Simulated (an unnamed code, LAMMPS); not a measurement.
# A frame of liquid 52SiO2-48Li2O (mol %) from 3300 K, run at 300 K (69 atoms): a short ab initio trajectory, part 3 of 3

Wanted: a short trajectory of a frame of liquid 52SiO2-48Li2O (mol %) from 3300 K, run at 300 K (69 atoms) with its pair distributions.

unnamed code; Kohn-Sham DFT, PBE, PAW (set soft_2), plane waves.

The cell: 12 Si, 22 Li and 35 O. The network of bonds at the start is that of the classical potential that made the cell. The cell was made at 3300 K but the dynamics is set to 300 K: the trajectory isn't one at 3300 K. Only the Γ point is sampled, in a cell whose shortest periodic width is 9 Å.

So far, density (g/cm³): step 4 (local order late in the run) 2.33.

## Step 5: Single point at the last frame

The last frame is solved again with fuller output, to read the electronic structure of a thermally displaced geometry.

The input, input.yaml:

```yaml
crystal:
  lattice:
    - [9.0778, 0.0, 0.0]
    - [0.0, 9.0778, 0.0]
    - [0.0, 0.0, 9.0778]
  atoms:
    - { symbol: Si, position: [0.17586, 0.07319, 0.98636] }
    - { symbol: Si, position: [0.57416, 0.67617, 0.228] }
    - { symbol: Si, position: [0.70065, 0.8076, 0.7368] }
    - { symbol: Si, position: [0.99706, 0.61023, 0.68807] }
    - { symbol: Si, position: [0.06698, 0.25031, 0.71114] }
    - { symbol: Si, position: [0.89457, 0.20085, 0.42451] }
    - { symbol: Si, position: [0.23378, 0.18564, 0.33583] }
    - { symbol: Si, position: [0.86971, 0.40845, 0.93757] }
    - { symbol: Si, position: [0.13818, 0.63581, 0.38534] }
    - { symbol: Si, position: [0.51855, 0.00538, 0.58214] }
    - { symbol: Si, position: [0.55142, 0.39684, 0.0595] }
    - { symbol: Si, position: [0.36931, 0.42484, 0.50817] }
    - { symbol: Li, position: [0.86596, 0.13583, 0.10832] }
    - { symbol: Li, position: [0.78349, 0.4295, 0.2583] }
    - { symbol: Li, position: [0.91787, 0.83623, 0.28181] }
    - { symbol: Li, position: [0.22393, 0.46609, 0.05667] }
    - { symbol: Li, position: [0.38839, 0.16307, 0.86035] }
    - { symbol: Li, position: [0.00522, 0.76177, 0.92433] }
    - { symbol: Li, position: [0.23946, 0.84811, 0.13849] }
    - { symbol: Li, position: [0.68751, 0.47312, 0.58329] }
    - { symbol: Li, position: [0.09082, 0.31997, 0.18597] }
    - { symbol: Li, position: [0.3846, 0.85916, 0.31574] }
    - { symbol: Li, position: [0.66217, 0.06865, 0.94284] }
    - { symbol: Li, position: [0.69964, 0.25754, 0.70447] }
    - { symbol: Li, position: [0.37393, 0.79879, 0.84379] }
    - { symbol: Li, position: [0.62854, 0.88851, 0.37527] }
    - { symbol: Li, position: [0.18432, 0.0011, 0.6609] }
    - { symbol: Li, position: [0.43194, 0.70979, 0.5479] }
    - { symbol: Li, position: [0.51265, 0.52171, 0.77862] }
    - { symbol: Li, position: [0.63651, 0.21436, 0.31354] }
    - { symbol: Li, position: [0.71807, 0.70769, 0.02105] }
    - { symbol: Li, position: [0.86841, 0.04651, 0.78256] }
    - { symbol: Li, position: [0.89622, 0.79499, 0.55785] }
    - { symbol: Li, position: [0.43378, 0.13829, 0.13591] }
    - { symbol: O, position: [0.12787, 0.72887, 0.7278] }
    - { symbol: O, position: [0.11459, 0.51674, 0.25114] }
    - { symbol: O, position: [0.15707, 0.17582, 0.8478] }
    - { symbol: O, position: [0.55906, 0.09266, 0.41531] }
    - { symbol: O, position: [0.98017, 0.61992, 0.4928] }
    - { symbol: O, position: [0.87157, 0.35729, 0.11304] }
    - { symbol: O, position: [0.83815, 0.68726, 0.71516] }
    - { symbol: O, position: [0.36522, 0.01285, 0.98346] }
    - { symbol: O, position: [0.55757, 0.68824, 0.41073] }
    - { symbol: O, position: [0.06992, 0.94258, 0.03208] }
    - { symbol: O, position: [0.20945, 0.21331, 0.1194] }
    - { symbol: O, position: [0.69545, 0.90736, 0.59441] }
    - { symbol: O, position: [0.58124, 0.48553, 0.21194] }
    - { symbol: O, position: [0.29985, 0.0366, 0.28733] }
    - { symbol: O, position: [0.54366, 0.71096, 0.77206] }
    - { symbol: O, position: [0.14113, 0.79057, 0.30242] }
    - { symbol: O, position: [0.31969, 0.59209, 0.46226] }
    - { symbol: O, position: [0.44295, 0.7599, 0.13663] }
    - { symbol: O, position: [0.55746, 0.07217, 0.74672] }
    - { symbol: O, position: [0.69102, 0.46275, 0.91699] }
    - { symbol: O, position: [0.9946, 0.41673, 0.66942] }
    - { symbol: O, position: [0.07678, 0.24595, 0.37711] }
    - { symbol: O, position: [0.40169, 0.40812, 0.95252] }
    - { symbol: O, position: [0.35686, 0.33236, 0.35207] }
    - { symbol: O, position: [0.0131, 0.5621, 0.89289] }
    - { symbol: O, position: [0.78309, 0.88102, 0.87687] }
    - { symbol: O, position: [0.24629, 0.26133, 0.61932] }
    - { symbol: O, position: [0.98872, 0.10228, 0.59965] }
    - { symbol: O, position: [0.50365, 0.41638, 0.61541] }
    - { symbol: O, position: [0.73865, 0.75135, 0.22267] }
    - { symbol: O, position: [0.61228, 0.23776, 0.09585] }
    - { symbol: O, position: [0.38212, 0.8964, 0.5979] }
    - { symbol: O, position: [0.7642, 0.30639, 0.47429] }
    - { symbol: O, position: [0.85409, 0.05893, 0.32247] }
    - { symbol: O, position: [0.87621, 0.22364, 0.87469] }
kpoints:
  mp_grid: { grid: [1, 1, 1] }
hamiltonian:
  xc: pbe
scf:
  occupations: { method: fermi_dirac, width: 0.05 }
output:
  forces: true
  stress: true
  populations: true
  dos:
    method: { smearing: { sigma: 0.15 } }
    de: 0.1
    projected: { site_lists: { Li: [Li], O: [O], Si: [Si] } }
  eigenvalues: true
  write_density: true
  write_potential: true
  volumetric_format: npy
```

Started as:

```
$ dft run input.yaml --threads 4 --pin off --max-ram 8192MiB --backend cpu --events-out ev --progress --plain --runs-dir out
```

Numbers of over 12 decimals in the logs are rounded to 6 here.

Log:

```text
[...]
Crystal: 69 atoms, lattice volume = 748.069 Å³
Basis set: ecut = 420 eV, 14771 PW (Γ), exchange–correlation on 128×128×128 points (8 copies of the dense FFT grid, shifted against one another)
Bands: 231, of which v1, the nominal top of the filled ones, is band 162 counted from 1 (161 counted from 0)
Symmetry: 1 space group operations
[...]
k-points: 1
[...]
SCF iter   1: F=—  HF=-32051.009737 eV  |F-HF|=—  |Δ(HF+E_count)|=         —  Δρ=3.38e-3  dr2=1.11e-1  ethr=1.77e-3  ⟨swp⟩=6.0  Hψ=1023  notcnv=0  defer=25
[...]
SCF iter  10: F=-32050.990432 eV  HF=-32050.990432 eV  |F-HF|=1.64e-9  |Δ(HF+E_count)|=   9.09e-8  Δρ=2.35e-6  dr2=4.09e-8  ethr=3.09e-11  ⟨swp⟩=18.0  Hψ=1825  notcnv=0
SCF 1 converged in 10 iterations: F = -32050.990432 eV  dr2 = 4.09e-8
[...]
SCF converged after 10 iterations
Free energy (F): -32050.990432 eV
[...]
Internal energy: -32050.990432 eV  (E = F + TS)
E sigma→0 (E₀):  -32050.990432 eV
Fermi energy:    5.575753 eV
[...]
--- Forces (eV/Å), atoms counted from 1 ---
  atom   1  Si     4.61803467    -0.57217041     5.22615960
  atom   2  Si    -1.13983600    -0.00850622     3.96408141
  atom   3  Si    -2.56002046    -2.88358542     3.28394304
  atom   4  Si     3.10192494    -1.88278352     1.50538899
  atom   5  Si     1.15301465     1.04208594    -3.81093190
  atom   6  Si     3.63403239    -4.10295603     1.07445132
  atom   7  Si     2.92544691     1.11638144    -1.79896253
  atom   8  Si     0.71620329    -0.44931371     2.03670681
  atom   9  Si    -0.32350505    -2.22519531    -2.83523438
  atom  10  Si     1.93681032     2.35077706    -0.60761359
  atom  11  Si    -0.59553939     0.08074766    -4.09594087
  atom  12  Si    -2.25637606    -2.88161083    -0.27774081
  atom  13  Li     0.19783698     0.24511033     0.32539948
  atom  14  Li     0.02955161     1.17287660     1.02089781
[...]
atom  68  O      0.06930677     1.26866764    -0.23772783
  atom  69  O      0.10041407     1.99570786    -1.59172427
  max |Σ_I F_I| component: 6.38e-5 eV/Å
--- Stress (GPa, compression-positive) ---
       -1.996160      -1.377069      -1.392374
       -1.377079      -0.119173      -0.676711
       -1.392382      -0.676717       0.525162
  P = ⅓ Tr σ = -0.5301 GPa (-5.301 kbar)
--- Band table (eV) ---
[...]
--- Löwdin populations: 69 sites ---
  site symbol       q [e]
     0     Si      2.5221
     1     Si      2.5770
     2     Si      2.4544
[...]
68      O      6.9274
  spilling = 0.012286 (of n_electrons = 324.000000)
```

Elapsed: 3.6 s, on 4 threads of Intel Xeon 6975P-C (Granite Rapids), shared host; peak memory 0.93 GiB; 12 s of CPU time.

Numbers from this run:

| Property | Result |
| --- | --- |
| free energy | -32050.9904 eV |
| free energy per atom | -464.5071 eV/atom |
| SCF cycles | 10 |
| pressure | -0.5301 GPa |
| r.m.s. force component | 1.557 eV/Å |
| longest force | 6.998 eV/Å |
| Fermi energy | 5.576 eV |
| gap (highest filled to lowest empty level) | 2.245 eV |
| spilling of the projection | 0.01229 |

Neighbours are counted within 2.58 Å (O-Li), 2.16 Å (O-Si), the cutoffs taken from the dynamics.

Length of the force by element and coordination:

```csv
element,coordination,atoms,mean length of the force (eV/Å),spread,least,most
Li,all,22,1.33,0.871,0.314,4.71
Li,2,1,1.58,0,1.58,1.58
Li,3,5,1.31,0.396,0.679,1.72
Li,4,14,1.42,1.02,0.443,4.71
Li,5,2,0.611,0.297,0.314,0.907
O,all,35,2.21,1.18,0.418,6.07
O,2,2,1.61,0.106,1.50,1.72
O,3,10,2.44,1.67,0.693,6.07
O,4,17,2.12,0.969,0.418,4.92
O,5,6,2.30,0.733,1.30,3.63
Si,all,12,4.18,1.18,2.21,7.00
Si,4,11,4.20,1.23,2.21,7.00
Si,5,1,3.93,0,3.93,3.93
```

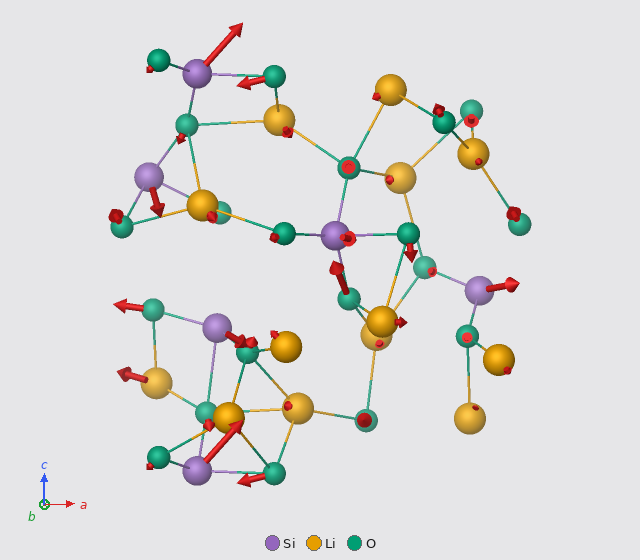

Forces as arrows; the longest in the cell is 7.00 eV/Å. Drawn is a slice 5 Å thick, seen along the normal of the ac plane.

Löwdin charges by element and coordination (they lack the spilled electrons, 0.058 e an atom on average):

```csv
element,coordination,atoms,mean charge (e),spread,least,most
Li,all,22,0.783,0.0136,0.766,0.824
Li,2,1,0.794,0,0.794,0.794
Li,3,5,0.797,0.0189,0.768,0.824
Li,4,14,0.778,0.007,0.766,0.790
Li,5,2,0.781,0.0049,0.776,0.786
O,all,35,-0.902,0.0823,-1.01,-0.751
O,2,2,-0.753,0.0019,-0.755,-0.751
O,3,10,-0.870,0.076,-0.985,-0.777
O,4,17,-0.917,0.073,-1.01,-0.785
O,5,6,-0.963,0.0364,-1.01,-0.917
Si,all,12,1.53,0.0557,1.42,1.64
Si,4,11,1.53,0.0582,1.42,1.64
Si,5,1,1.53,0,1.53,1.53
```

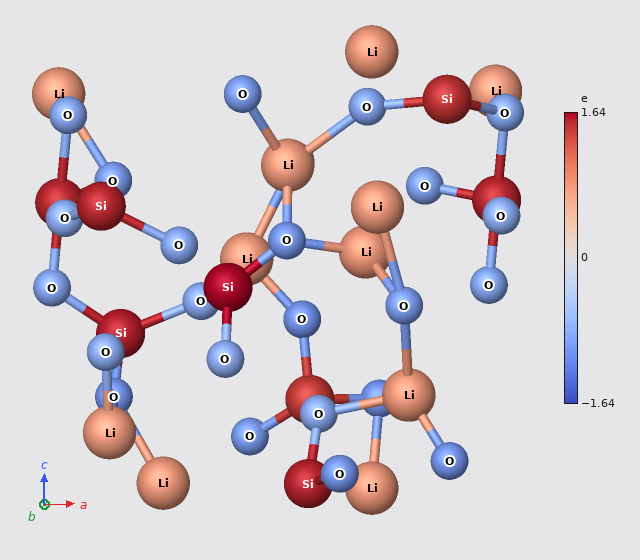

Atoms coloured by Löwdin charge. Drawn is a slice 5 Å thick, seen along the normal of the ac plane. Bonds to atoms that aren't drawn are left out.

Density of states as counts of states in windows of 1 eV (from the Fermi level), total and the larger projections:

```csv
from (eV),to (eV),total,O p,Si p,Li s
-10,-9,7.7,5.1,0.7,0.0
-9,-8,6.9,4.8,0.8,0.1
-8,-7,17.4,12.9,2.3,0.3
-7,-6,25.9,20.2,2.9,0.5
-6,-5,31.9,27.1,2.2,0.9
-5,-4,37.3,33.7,1.2,0.9
-4,-3,40.3,37.6,0.8,0.5
-3,-2,27.6,26.2,0.4,0.2
-2,-1,8.6,8.2,0.1,0.1
-1,0,0.2,0.2,0.0,0.0
0,1,0.3,0.0,0.0,0.1
1,2,1.7,0.2,0.1,0.7
2,3,6.6,1.6,1.4,1.0
3,4,12.8,2.3,3.0,2.9
4,5,19.0,2.7,4.6,4.7
```

Between -26 and -10 eV lie 76 more states.

The stored curve holds about 280 of the 324 electrons; the rest, give or take the few that broadening carries across the Fermi level, lie in deeper levels below its range.

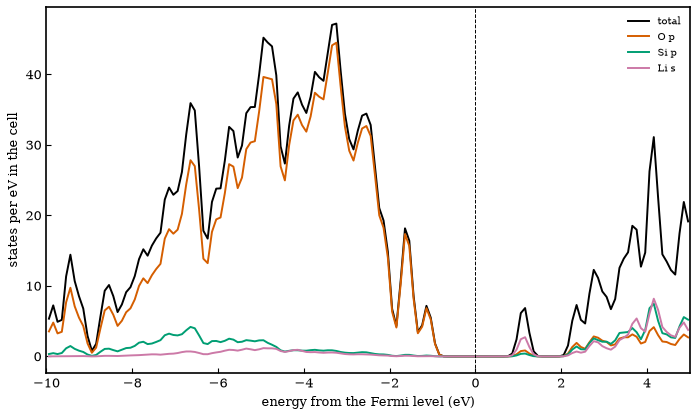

Total and projected density of states, with the broadening of the input.

The levels nearest the highest filled one (over half full), pooled over k-points and spins:

```csv
level less the highest filled one (eV),occupation
-0.980,2
-0.946,2
-0.532,2
-0.51,2
-0.391,2
0,2
2.25,0
3.48,0
3.82,0
3.96,0
4.18,0
4.47,0
```

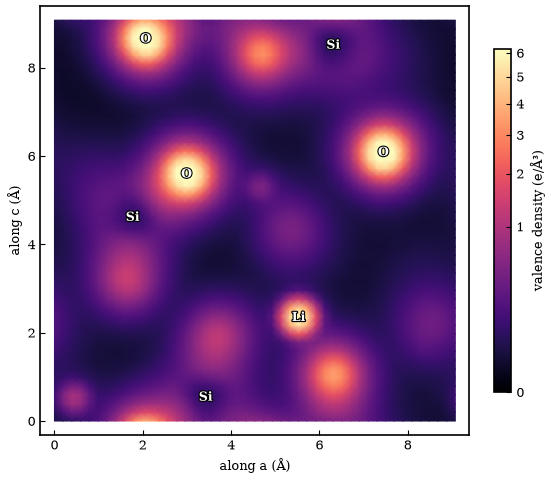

Valence density in the ac plane at fractional y = 0.408, with atoms of Si and Li and O within 0.2 Å of it. It is the smooth field of the valence electrons, not physical close to the nuclei. The map starts off the cell's origin, so that atoms lie inside it. The colour scale is stretched toward low values.

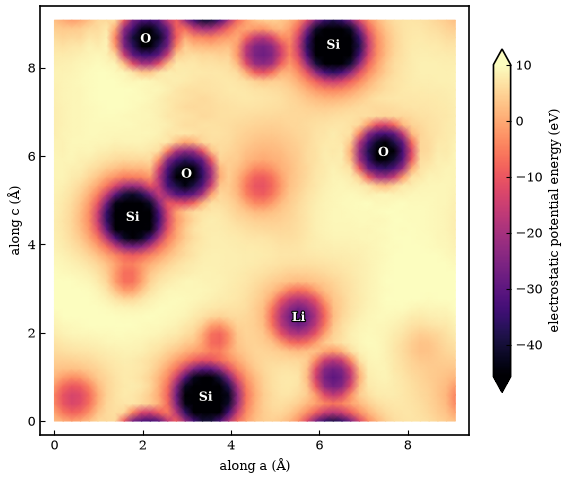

Electrostatic potential energy in the ac plane at fractional y = 0.408, with atoms of Si and Li and O within 0.2 Å of it. With pseudopotentials it is smooth inside the atoms' cores, unlike the true potential. The map starts off the cell's origin, so that atoms lie inside it.

Mean Löwdin charges: Li +0.78, O -0.90, Si +1.53 e (they miss 1.2 % of the electrons, so they add up to more than the cell's charge). The largest share in the top eV of filled states is O p (97 % of the projected weight), and in the lowest eV of empty states Li s (41 % of the projected weight).

A closer look about Li33, which has 3 bonded neighbours where the commonest count for Li is 4: 8 atoms, nearest first, numbered in the order of the input, with positions taken from that point.

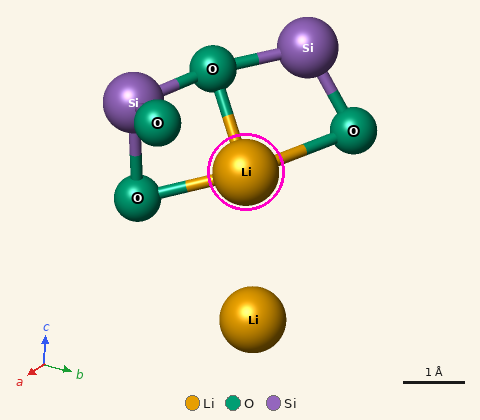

The atoms of the table, within 2.7 Å (arrows a, b, c point along x, y, z); some may hide others; the central atom is ringed.

```csv
atom,x,y,z,distance (Å),bonds,Löwdin charge (e),Fx,Fy,Fz (eV/Å)
Li33,0.00,0.00,0.00,0.00,3,0.82,-0.04,1.26,-1.18
O41,-0.53,-0.98,1.43,1.81,4,-0.86,-1.78,-1.08,-1.37
O39,0.76,-1.59,-0.59,1.86,3,-0.83,1.66,0.81,0.45
O46,-1.82,1.02,0.33,2.11,4,-0.84,0.31,0.09,-2.48
Si4,0.92,-1.68,1.18,2.25,5,1.53,3.10,-1.88,1.51
Si3,-1.78,0.11,1.62,2.41,4,1.55,-2.56,-2.88,3.28
Li15,0.20,0.37,-2.51,2.54,3,0.79,0.57,0.43,-0.71
O35,2.10,-0.60,1.54,2.68,3,-0.93,-0.35,0.58,-0.75
```

The column of bonds counts only the pairs O-Li within 2.58 Å, O-Si within 2.16 Å; other neighbours, such as metal atoms beside each other in a compound, aren't counted, and periodic images can show an atom twice.

## Step 6: Results

```
mean temperature, second half                                : 2167 K
temperature swing, second half                               : 164.7 K
slope of the conserved energy against time, by least squares : 0.0283 meV/atom/ps
free energy per atom                                         : -464.5071 eV/atom
pressure                                                     : -0.5301 GPa
r.m.s. force component                                       : 1.557 eV/Å
gap (highest filled to lowest empty level)             : 2.245 eV
wall time of the 2 DFT runs                                  : 14 min
```

Over the second half of 651 fs the temperature averages 2167 K with swings of 165 K r.m.s. The conserved energy stays within 0.87 meV/atom, peak to peak. The mean temperature of 2167 K lies well off the 300 K of the input: without a thermostat, the energy that the start releases heats the cell. The count of bonds goes from 126 in the first frame to 132 in the last, by one set of cutoffs: 44 pairs passed out of them and 50 came within. The run spans 0.65 ps, too short for its means to be equilibrium values. Counting bonds as in the table, 64 % of Li atoms have 4, 49 % of O atoms have 4 and 92 % of Si atoms have 4 bonded neighbours. 40 % of the oxygens bridge two formers (Si) and 60 % are non-bridging.

Between filled and empty levels lie 2.25 eV (at Γ alone); a semilocal functional tends to put such gaps too low. In a disordered cell it changes from sample to sample and from frame to frame.

What to keep in mind: The network of bonds at the start is that of the classical potential that made the cell; in DFT 44 of its 126 bonded pairs passed out of the cutoffs and 50 came within them. The pressure of a single frame lacks the kinetic term, about 2.8 GPa here.

[Logs are printed without paths, hosts, clocks, repeated set-up lines and the standing remarks that a program may print on its own settings, such as how far it seeks lower states.]

[Hosts, paths, dates, database ids (printed as entryN), source tags and the programs' standing remarks are cut or masked in the printed files.]
